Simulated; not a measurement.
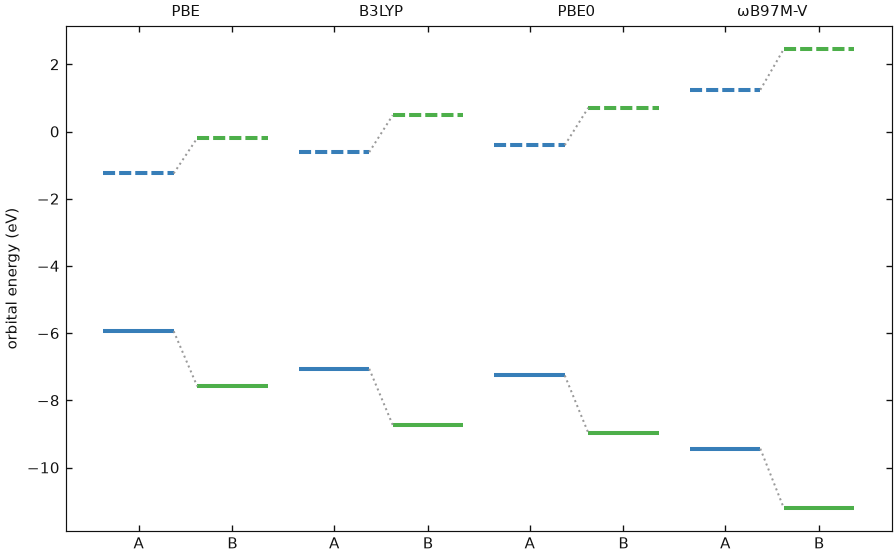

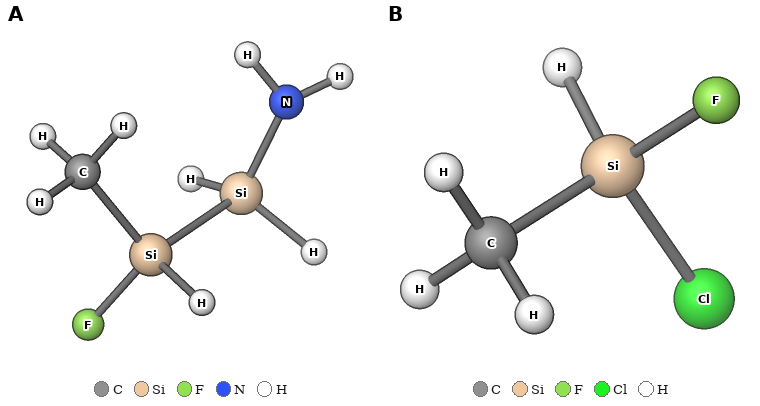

One change: A, CH₈FNSi₂ (SMILES C[Si@@H](F)[SiH2]N), becomes B, CH₄ClFSi (SMILES C[Si@@H](F)Cl). SiNH₄ (bound through Si) on Si is replaced by Cl. HOMO (solid) and LUMO (dashed) computed in def2-TZVPP at PBE0-D4/def2-TZVP geometries, both minima by their frequencies, gas phase. Empty levels above zero depend strongly on the basis.

> What does the change do to HOMO and LUMO?

PBE: the HOMO falls by 1.64 eV, the LUMO rises by 1.05 eV, and the separation goes from 4.70 to 7.38 eV. B3LYP: the HOMO falls by 1.67 eV, the LUMO rises by 1.10 eV, and the separation goes from 6.45 to 9.22 eV. PBE0: the HOMO falls by 1.71 eV, the LUMO rises by 1.11 eV, and the separation goes from 6.85 to 9.67 eV. ωB97M-V: the HOMO falls by 1.77 eV, the LUMO rises by 1.21 eV, and the separation goes from 10.68 to 13.66 eV.

> Do the functionals agree on the effect?

They agree on the direction for both levels; the HOMO shift lies between −1.77 and −1.64 eV and the LUMO shift between 1.05 and 1.21 eV, while the separations themselves differ by up to 6.3 eV between functionals.

Note: one conformer of each flexible molecule.
